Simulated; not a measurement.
# What other settings do to the phonons of (CdS)1(MgS)3 [001] superlattice, started as zinc blende

Which inputs matter for the phonons of (CdS)1(MgS)3 [001] superlattice, started as zinc blende, and which break the run?

Program: an electronic-structure code. Level of theory: DFT PBEsol, scalar-relativistic, plane waves, PAW. Results are calculated unless marked as measured.

The structure was built from a prototype and need not be the compound's stable phase.

## Step 1: The structure

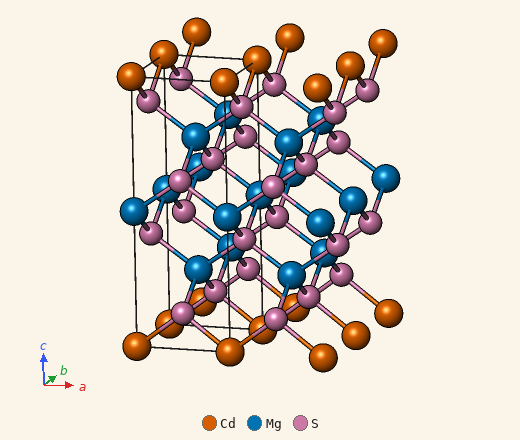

Start, viewed slightly off an axis; cadmium orange, magnesium blue, sulfur pink. 2×2×1 cells are drawn. Some periodic images of atoms are drawn too.

## Step 2: Modes at Γ

The cell comes from relaxations at this level that are not shown. The zone centre is the only wavevector solved here; it holds the modes that light can see, as far as symmetry allows. The response to a homogeneous field gives the Born charges and the dielectric tensor, and its change with displacement the Raman tensors.

input.yaml

```yaml
crystal:
  lattice:
    - [2.8538707591, 2.8538707591, 0.0]
    - [-2.8538707591, 2.8538707591, 0.0]
    - [0.0, 0.0, 11.3326528972]
  atoms:
    - { symbol: Cd, position: [0.0, 0.0, 0.0] }
    - { symbol: Mg, position: [0.5, 0.5, 0.2543062425] }
    - { symbol: Mg, position: [0.0, 0.0, 0.5] }
    - { symbol: Mg, position: [0.5, 0.5, 0.7456937575] }
    - { symbol: S, position: [0.5, 0.0, 0.1325860847] }
    - { symbol: S, position: [1.0, 0.5, 0.3771313956] }
    - { symbol: S, position: [0.5, 0.0, 0.6228686044] }
    - { symbol: S, position: [1.0, 0.5, 0.8674139153] }
kpoints:
  mp_grid: { grid: [8, 8, 2] }
hamiltonian:
  xc: pbesol
scf:
  occupations: { method: fixed }
output:
  eigenvalues: true
phonons:
  method: dfpt
  dielectric: true
  rigid_motions: translations
  raman: true
```

Command:

```bash
$ dft run input.yaml --threads 4 --pin off --max-ram 14336MiB --backend cpu --events-out ev --progress --plain --runs-dir out
```

Numbers of over 12 decimals in the logs are rounded to 6 here.

Log:

```text
Engine: dft, aarch64-unknown-linux-gnu
Pseudopotentials: kind: paw
Pseudopotential: Cd, paw, valence charge 20, recommended cutoff 420 eV (normal), Cd.paw
Pseudopotential: Mg, paw, valence charge 10, recommended cutoff 420 eV (normal), Mg.paw
Pseudopotential: S, paw, valence charge 6, recommended cutoff 420 eV (normal), S.paw
Functional definition: PBEsol
  exchange = pbesol_x
  correlation = pbesol_c
Crystal: 8 atoms, lattice volume = 184.599 Å³
Basis set: ecut = 420 eV, 3605 PW (Γ), exchange–correlation on 54×54×160 points (8 copies of the dense FFT grid, shifted against one another)
Bands: 45, of which v1, the nominal top of the filled ones, is band 37 counted from 1 (36 counted from 0)
Symmetry: 8 space group operations
k-points: 68 of 128 (irreducible under 1 space group operation, time reversal used)
Non-local potential: Cd, projectors of the file, l = 0: 3, l = 1: 2, l = 2: 2, l = 3: 1
Non-local potential: Mg, projectors of the file, l = 0: 3, l = 1: 2, l = 2: 1
Non-local potential: S, projectors of the file, l = 0: 2, l = 1: 2, l = 2: 2
PAW form: soft (Blöchl's): semilocal exchange-correlation on the pseudo side does not see the compensation charge
PAW frozen core: Cd, regenerated for the run's functional, and the local potential with it (the file was generated under x = pbe(κ = 0.804, μ = 0.219515), c = pbe(β = 0.066725))
PAW frozen core: Mg, regenerated for the run's functional, and the local potential with it (the file was generated under x = pbe(κ = 0.804, μ = 0.219515), c = pbe(β = 0.066725))
PAW frozen core: S, regenerated for the run's functional, and the local potential with it (the file was generated under x = pbe(κ = 0.804, μ = 0.219515), c = pbe(β = 0.066725))
PAW one-centre angular grid: Cd, 590 points (default); XC on 64 Gauss nodes
PAW one-centre angular grid: Mg, 110 points (default); XC on 64 Gauss nodes
PAW one-centre angular grid: S, 110 points (default); XC on 64 Gauss nodes
Initial density: superposition of atomic densities (neutral atoms: chi_scale 0, normalization atom), corrected by the library's trained network
Initial wavefunctions: pseudopotential atomic-orbital guess
Functional: x = pbesol(κ = 0.804, μ = 0.123457), c = pbesol(β = 0.046)
SCF iter   1: F=—  HF=-17469.516859 eV  |F-HF|=—  |Δ(HF+E_count)|=         —  Δρ=4.01e-3  dr2=4.58e-2  ethr=1.77e-3  ⟨swp⟩=4.8  Hψ=9724  notcnv=0  defer=374
preconditioner: auto → Resta (q_TF=auto, 2.343 Å⁻¹)  ε∞=4.0  [insulator: Δε(μ)=2.447 eV  Ē_g=10.244 eV  n_scr=48 (ndim 8)  ℏωp=17.7 eV  f_vac=0.044  ε∞_Penn≈4.0]
SCF iter   2: F=—  HF=-17469.506200 eV  |F-HF|=—  |Δ(HF+E_count)|=   1.07e-2  Δρ=1.59e-3  dr2=7.95e-3  ethr=6.19e-5  ⟨swp⟩=2.1  Hψ=4640  notcnv=0  defer=408
SCF iter   3: F=—  HF=-17469.504516 eV  |F-HF|=—  |Δ(HF+E_count)|=   1.68e-3  Δρ=4.20e-4  dr2=3.88e-4  ethr=1.07e-5  ⟨swp⟩=2.0  Hψ=4377  notcnv=0  defer=408
SCF iter   4: F=—  HF=-17469.504624 eV  |F-HF|=—  |Δ(HF+E_count)|=   1.08e-4  Δρ=1.34e-4  dr2=4.91e-5  ethr=5.25e-7  ⟨swp⟩=2.0  Hψ=3700  notcnv=0  defer=406
SCF iter   5: F=—  HF=-17469.504631 eV  |F-HF|=—  |Δ(HF+E_count)|=   7.16e-6  Δρ=4.06e-5  dr2=2.73e-6  ethr=6.64e-8  ⟨swp⟩=2.0  Hψ=5104  notcnv=0  defer=242
SCF iter   6: F=—  HF=-17469.504642 eV  |F-HF|=—  |Δ(HF+E_count)|=   1.12e-5  Δρ=1.68e-5  dr2=4.47e-7  ethr=3.68e-9  ⟨swp⟩=2.0  Hψ=5116  notcnv=0  defer=223
SCF iter   7: F=—  HF=-17469.504642 eV  |F-HF|=—  |Δ(HF+E_count)|=   1.18e-7  Δρ=2.83e-6  dr2=1.72e-8  ethr=6.05e-10  ⟨swp⟩=2.0  Hψ=5104  notcnv=0  defer=223
SCF iter   8: F=—  HF=-17469.504642 eV  |F-HF|=—  |Δ(HF+E_count)|=   2.52e-8  Δρ=7.14e-7  dr2=9.45e-10  ethr=2.32e-11  ⟨swp⟩=2.2  Hψ=4326  notcnv=0  defer=223
SCF iter   9: F=-17469.504642 eV  HF=-17469.504642 eV  |F-HF|=1.82e-11  |Δ(HF+E_count)|=  9.90e-10  Δρ=1.28e-7  dr2=4.84e-11  ethr=1.00e-12  ⟨swp⟩=15.2  Hψ=19878  notcnv=0
SCF 1 converged in 9 iterations: F = -17469.504642 eV  dr2 = 4.84e-11
  greatest PAW one-centre occupation: 1.000 electrons in one spin orbital (limit 2), on the Cd atom at site 0 (counted from 0), in its partial waves of l = 0
DFPT response loops at Γ: preconditioner auto → Resta (q_TF=auto, 2.343 Å⁻¹)  ε∞=4.9 (no band partly filled); β = 1.00, the filter's whole step (`scf.mixing.beta` (0.50) is not read by the response loops at its default; to damp them type it under 1.00, their step now; it binds the ground state too); Broyden in place of MSR1
── the response to a field inside a basis, on 10×10×4 k-points: an SCF that follows is theirs, and a resumed run solves both again ──
Bands: 38, of which v1, the nominal top of the filled ones, is band 37 counted from 1 (36 counted from 0)
k-points: 30
Initial density: handed on by an earlier stage of this run
Initial wavefunctions: pseudopotential atomic-orbital guess (no wavefunctions were taken with the density)
Eigensolver: Dense (30 Hₖ)
SCF iter   1: F=—  HF=-17469.356225 eV  |F-HF|=—  |Δ(HF+E_count)|=         —  Δρ=3.96e-4  dr2=9.03e-5  ethr=1.00e-1
preconditioner: auto → Resta (q_TF=auto, 2.343 Å⁻¹)  ε∞=5.1  [insulator: Δε(μ)=2.670 eV  Ē_g=8.765 eV  n_scr=48 (ndim 8)  ℏωp=17.7 eV  f_vac=0.035  ε∞_Penn≈5.1]
SCF iter   2: F=—  HF=-17469.356264 eV  |F-HF|=—  |Δ(HF+E_count)|=   3.92e-5  Δρ=2.09e-4  dr2=2.63e-5  ethr=1.22e-7
SCF iter   3: F=—  HF=-17469.356283 eV  |F-HF|=—  |Δ(HF+E_count)|=   1.92e-5  Δρ=2.97e-5  dr2=1.22e-6  ethr=3.55e-8
SCF iter   4: F=—  HF=-17469.356283 eV  |F-HF|=—  |Δ(HF+E_count)|=   9.79e-8  Δρ=8.22e-6  dr2=1.34e-7  ethr=1.65e-9
SCF iter   5: F=—  HF=-17469.356283 eV  |F-HF|=—  |Δ(HF+E_count)|=   2.38e-8  Δρ=2.91e-6  dr2=1.74e-8  ethr=1.81e-10
SCF iter   6: F=—  HF=-17469.356283 eV  |F-HF|=—  |Δ(HF+E_count)|=   2.17e-8  Δρ=5.33e-7  dr2=7.09e-10  ethr=2.35e-11
SCF iter   7: F=-17469.356283 eV  HF=-17469.356283 eV  |F-HF|=7.28e-12  |Δ(HF+E_count)|=  9.17e-10  Δρ=1.54e-7  dr2=2.66e-11  ethr=1.00e-12
SCF 1 converged in 7 iterations: F = -17469.356283 eV  dr2 = 2.66e-11
DFPT response loops at Γ: preconditioner auto → Resta (q_TF=auto, 2.343 Å⁻¹)  ε∞=4.7 (no band partly filled); β = 1.00, the filter's whole step (`scf.mixing.beta` (0.50) is not read by the response loops at its default; to damp them type it under 1.00, their step now; it binds the ground state too); Broyden in place of MSR1
DFPT response loops at Γ: mixed as the last ones told, above
WARN: field response: ε∞ stands inside a basis, on 10×10×4 points; the force constants stand on the 8×8×2 k-mesh, whose period is 11.70 times the interband length at k = (0.0000, 0.0000, 0.0000), direct gap 2.511 eV, under 14: take them and everything formed from them as unconverged, and compare with a denser kpoints.mp_grid
[...]
k-point 2: bands = [... 33 lower, 3.4939, 3.7934, 4.0061, 4.2176, 7.2427, 8.1096, 8.9821, 9.0825, ... 4 higher]
  k-point 67: bands = [... 33 lower, 2.6283, 2.7115, 2.7282, 2.7282, 8.3199, 8.3199, 8.6240, 8.6240, ... 4 higher]
--- Phonons (Γ-DFPT): 10 representative perturbations + reference, on 68 of 128 k-points (Σ response iterations 32) ---
  k mesh reduced under 1 symmetry operation, with k and −k counted as one. Each operation leaves every solved perturbation unchanged. A smaller set is not considered because the run solves the response to a homogeneous field
  ASR residual: 1.628e-4 → 0.000e0 eV/Å²; symmetrization residual: 8.199e-6 eV/Å²
  ASR residual per site (eV/Å²): 6.99e-6 3.48e-5 1.03e-4 3.48e-5 8.09e-5 1.63e-4 1.63e-4 8.09e-5
  Γ frequencies (cm⁻¹): 0.00 0.00 0.00 59.86 59.86 88.83 88.83 110.80 110.80 124.58 170.46 249.42 253.64 253.64 281.21 327.00 327.68 327.68 329.48 329.48 340.03 340.03 366.40 388.93
  ε∞ (high-frequency dielectric tensor):
        4.601468     0.000000     0.000000
        0.000000     4.601468    -0.000000
        0.000000    -0.000000     4.543066
  ε⁰ (static dielectric tensor: ions relaxed, cell fixed):
        7.326192    -0.000000     0.000000
       -0.000000     7.326192     0.000000
        0.000000     0.000000     7.246753
  ε⁰ − ε∞ (ionic part):
        2.724724    -0.000000     0.000000
       -0.000000     2.724724     0.000000
        0.000000     0.000000     2.703687
  softest optical mode at Γ: 59.86 cm⁻¹; the repairs (sum rule, projections) moved no ω² at Γ by more than (1.90 cm⁻¹)²
  Born effective charges Z* (e; rows j = field, columns β = displacement):
    site 0:
         2.10058   -0.00000    0.00000
        -0.00000    2.10058   -0.00000
         0.00000   -0.00000    1.75369
    site 1:
         1.87281   -0.03619    0.00000
        -0.03619    1.87281   -0.00000
        -0.00000   -0.00000    1.96205
    site 2:
         1.89899   -0.00000   -0.00000
        -0.00000    1.89899   -0.00000
         0.00000   -0.00000    2.04452
    site 3:
         1.87281    0.03619    0.00000
         0.03619    1.87281   -0.00000
         0.00000   -0.00000    1.96205
    site 4:
        -1.94904   -0.12259   -0.00000
        -0.12259   -1.94904    0.00000
        -0.00000    0.00000   -1.83971
    site 5:
        -1.92355   -0.00347   -0.00000
        -0.00347   -1.92355    0.00000
         0.00000    0.00000   -2.02145
    site 6:
        -1.92355    0.00347    0.00000
         0.00347   -1.92355    0.00000
        -0.00000    0.00000   -2.02145
    site 7:
        -1.94904    0.12259   -0.00000
         0.12259   -1.94904    0.00000
        -0.00000    0.00000   -1.83971
  Z* charge neutrality: 2.094e-2 e pre-enforcement
  solved inside a basis spanned on kpoints, on 10×10×4 k-points transformed towards the longest dipole: ε∞ is read to err by 1.8e-2, Z* by 2.5e-2 e (field_mesh: kpoints solves on kpoints); Z* is corrected for what the basis lacks
  Raman tensors (in the event stream and the table raman_tensors.tsv): an entry may err by 1.7e-1 Å², one of the second-order susceptibility by 4.7e-1 pm/V (basis, points and sum rule); their sum over the sites missed zero by 1.638e-3 Å² ahead of its enforcement
  optical modes at Γ without the LO–TO term, one row a degenerate level:
      ω (cm⁻¹)  modes    IR ((D/Å)²/amu)  static Raman (Å⁴/amu)  depolarisation
         59.86      2             0.0706                 3.4014           0.750
         88.83      2             0.0018                 2.6673           0.750
        110.80      2             0.0252                 1.5188           0.750
        124.58      1             0.1087                 0.0178           0.750
        170.46      1             0.0000                 5.8135           0.116
        249.42      1             3.0119                 0.2123           0.750
        253.64      2             9.0238                 0.9087           0.750
        281.21      1             0.0000                 4.8336           0.174
        327.00      1            17.3612                 1.9726           0.750
        327.68      2             0.0012                 0.1556           0.750
        329.48      2            19.7878                19.9839           0.750
        340.03      2            14.6972                 0.3630           0.750
        366.40      1             2.1776                 0.7085           0.750
        388.93      1             0.0000                 0.5714           0.731
  optical modes at Γ + LO–TO along q̂ = [1.0000, 0.0000, 0.0000]:
      ω (cm⁻¹)  modes    IR ((D/Å)²/amu)  static Raman (Å⁴/amu)  depolarisation
         59.86      1             0.0353                 1.7007           0.750
         60.32      1             0.0139                 1.6309           0.750
         88.83      1             0.0009                 1.3336           0.750
         88.84      1             0.0003                 1.3387           0.750
        110.80      1             0.0126                 0.7594           0.750
        110.89      1             0.0047                 0.7433           0.750
        124.58      1             0.1087                 0.0178           0.750
        170.46      1             0.0000                 5.8135           0.116
        249.42      1             3.0119                 0.2123           0.750
        253.64      1             4.5119                 0.4543           0.750
        264.34      1             1.0104                 0.2239           0.750
        281.21      1             0.0000                 4.8336           0.174
        327.00      1            17.3612                 1.9726           0.750
        327.68      1             0.0006                 0.0778           0.750
        327.68      1             0.0000                 0.0903           0.750
        329.48      1             9.8939                 9.9920           0.750
        335.25      1             0.1150                 4.4456           0.750
        340.03      1             7.3486                 0.1815           0.750
        366.40      1             2.1776                 0.7085           0.750
        388.93      1             0.0000                 0.5714           0.731
        401.14      1            20.6595                25.7056           0.750
  optical modes at Γ + LO–TO along q̂ = [0.0000, 1.0000, 0.0000]:
      ω (cm⁻¹)  modes    IR ((D/Å)²/amu)  static Raman (Å⁴/amu)  depolarisation
         59.86      1             0.0353                 1.7007           0.750
         60.32      1             0.0139                 1.6309           0.750
         88.83      1             0.0009                 1.3336           0.750
         88.84      1             0.0003                 1.3387           0.750
        110.80      1             0.0126                 0.7594           0.750
[...]
optical modes at Γ + LO–TO along q̂ = [0.0000, 0.0000, 1.0000]:
      ω (cm⁻¹)  modes    IR ((D/Å)²/amu)  static Raman (Å⁴/amu)  depolarisation
[...]
110.80      2             0.0252                 1.5188           0.750
        125.23      1             0.0378                 0.0030           0.750
        170.46      1             0.0000                 5.8135           0.116
        253.64      2             9.0238                 0.9087           0.750
        256.46      1             0.6243                 0.1158           0.750
        281.21      1             0.0000                 4.8336           0.174
        327.68      2             0.0012                 0.1556           0.750
        329.48      2            19.7878                19.9839           0.750
        340.03      2            14.6972                 0.3630           0.750
        359.45      1             1.2743                 0.3993           0.750
        388.93      1             0.0000                 0.5714           0.731
        407.27      1            20.7230                16.1109           0.750
[key lines of the parts left out:]
SCF converged after 9 iterations
Free energy (F): -17469.504642 eV
Fermi energy:    4.235932 eV
```

It took 7.6 min on 4 threads of Arm Neoverse V2, shared host; peak memory 2.9 GiB; 29 min of CPU time.

Numbers from this step:

```yaml
gap_on_the_k_mesh: 2.511 eV
volume_per_atom: 23.07 Å³
sum_rule_residual_before_enforcement: 1.63e-4 eV/Å²
miss_of_the_charge_sum_rule: 0.02094 e
estimated_error_of_the_dielectric_tensor: 0.01825
estimated_error_of_the_born_charges: 0.02530 e
point_group: -42m
highest_optical_mode_at_the_zone_centre_no_lo_to_term: 388.9 cm⁻¹
lowest_optical_zone_centre_mode: 59.86 cm⁻¹
mean_high_frequency_dielectric_constant: 4.582
largest_born_charge_third_of_the_trace: 1.985 e
mean_static_dielectric_constant: 7.300
top_of_the_zone_centre_spectrum_with_the_field: 407.3 cm⁻¹
```

Without the LO-TO term. Patterns of degenerate modes are one choice out of their space. The modes at Γ (shares of kinetic energy by element, %):

```csv
mode,frequency (cm⁻¹),symmetry,Cd %,Mg %,S %
1,0.0,acoustic,36,23,41
2,0.0,acoustic,36,23,41
3,0.0,acoustic,36,23,41
4,59.9,E,47,21,32
5,59.9,E,47,21,32
6,88.8,E,0,46,53
7,88.8,E,0,46,53
8,110.8,E,2,48,51
9,110.8,E,2,48,51
10,124.6,B2,44,20,36
11,170.5,A1,0,40,60
12,249.4,B2,19,23,58
13,253.6,E,15,1,84
14,253.6,E,15,1,84
15,281.2,A1,0,0,100
16,327.0,B2,0,71,29
17,327.7,E,0,52,48
18,327.7,E,0,52,48
19,329.5,E,0,55,45
20,329.5,E,0,55,45
21,340.0,E,0,54,46
22,340.0,E,0,54,46
23,366.4,B2,1,63,36
24,388.9,A1,0,60,40
```

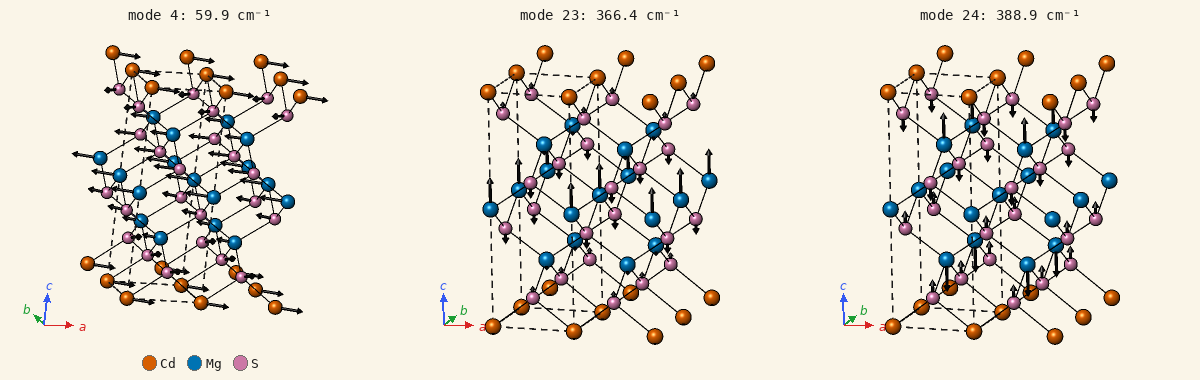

Displacement patterns of modes 4, 23 and 24 at Γ; arrows are exaggerated. 2×2×1 cells are drawn. Some periodic images of atoms are drawn too.

Before it was imposed, the acoustic sum rule was missed by 1.6e-4 eV/Å² and the charge sum rule by 0.021 e. Small misses are needed for a sound result but don't prove that mesh and cutoff are converged. The lowest optical mode is real, 59.9 cm⁻¹.

The log warns of the k mesh: “the force constants stand on the 8×8×2 k-mesh, whose period is 11.70 times the interband length at k = (0.0000, 0.0000, 0.0000), direct gap 2.511 eV, under 14: take them and everything formed from them as unconverged”.

## Step 3: Test: a key typed from memory

The change under test: a key typed from memory. Against the base run the input also has no field response, no Raman tensors and a cap on SCF iterations.

Changes to input.yaml since step 2:

```diff
@@ -20,2 +20,3 @@
   occupations: { method: fixed }
+  max_iter: 100
 output:
@@ -24,4 +25,2 @@
   method: dfpt
-  dielectric: true
-  rigid_motions: translations
-  raman: true
+  qgrid: [2, 2, 2]
```

Log:

```text
Error: YAML parse error: error: line 26 column 3: unknown field `qgrid`, expected one of method, supercell, amplitude, qpath, qmesh, interpolated_qmesh, qpoints, eigenvectors, temperatures, dr2_threshold, exx_dynamical_matrix_threshold, symmetry_images, mixed_precision, dielectric, raman, dynamical_quadrupoles, non_analytic_term, field_mesh, carrier_screening, isolated, response_accuracy, lo_to_directions, rigid_moti [...]
  --> <input>:26:3
   |
24 | phonons:
25 |   method: dfpt
26 |   qgrid: [2, 2, 2]
   |   ^ unknown field `qgrid`, expected one of method, supercell, amplitude, qpath, qmesh, interpolated_qmesh, qpoints, eigenvectors, temperatures, dr2_threshold, exx_dynamical_matrix_threshold, symmetry_images, mixed_precision, dielectric, raman, dynamical_quadrupoles, non_analytic_term, field_mesh, carrier_screening, isolated, response_accuracy, lo_to_directions, rigid_motions, displaced_sites, displacement_patterns, masses, electron_phonon_deformation_potentials, third_order, lattice_thermal_conductivity, electrical_resistivity, superconductivity, electron_phonon_force_constants, electron_occupations, carrier_mobility, self_consistent, thermal_expansion, commensurate_couplings
```

It took 0.02 s on 4 threads; peak memory 0.022 GiB.

The program refused the input before any cycle.

The program's message: “Error: YAML parse error: error: line 26 column 3: unknown field `qgrid`, expected one of method, supercell, amplitude, qpath, qmesh, interpolated_qmesh, qpoints, eigenvectors, temperatures, dr2_thresh …”

A key was misspelt on purpose.

[end of part 1 of 2]

[Logs are printed without paths, hosts, clocks, repeated set-up lines and the standing remarks that a program may print on its own settings, such as how far it seeks lower states.]

[Hosts, paths, dates, database ids (printed as entryN), source tags and the programs' standing remarks are cut or masked in the printed files.]
